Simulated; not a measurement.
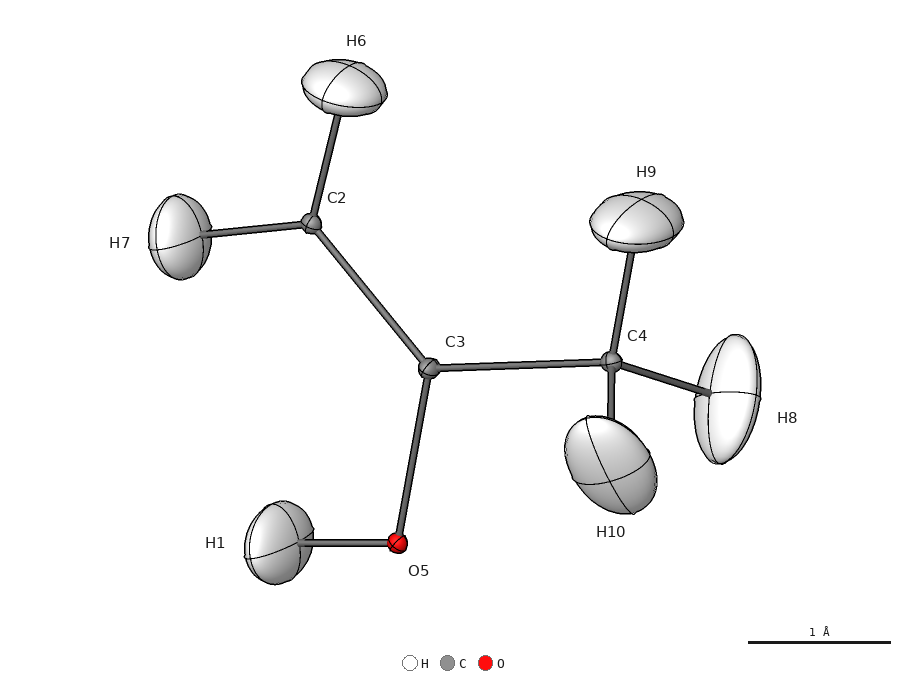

Displacement ellipsoids at the 50 % level, enlarged 1.5 times, from the internal vibrations of the free molecule (harmonic, no overall translation or rotation; no half-axis is drawn under 0.075 Å). Vibrations computed with RKS PBE0-D4/def2-TZVP. Temperature: 100 K.

### Which atom has the largest mean-square displacement?

H8, H10, with U_eq = 0.0211 Å².

### Does H8 move more along its bond or across it?

Across it: the root-mean-square amplitude is 0.074 Å along the bond and up to 0.203 Å across, since bending and torsion are softer than stretching.

List U_eq and the three principal root-mean-square amplitudes for each kind of atom.

```tsv
atom	U_eq (Å²)	rms amplitudes (Å)
H1	0.0180	0.070, 0.122, 0.185
C2	0.00093	0.027, 0.031, 0.033
C3	0.0013	0.030, 0.032, 0.043
C4	0.00088	0.019, 0.032, 0.035
O5	0.00075	0.022, 0.028, 0.032
H6	0.0143	0.076, 0.130, 0.143
H7	0.0148	0.077, 0.129, 0.148
H8, H10	0.0211	0.074, 0.128, 0.203
H9	0.0198	0.077, 0.128, 0.193
```

The PBE0-D4/def2-TZVP vibrational analysis behind this (10 atoms in its input) needed 51 s of wall time on 4 threads (processor not recorded). The program was a development build.
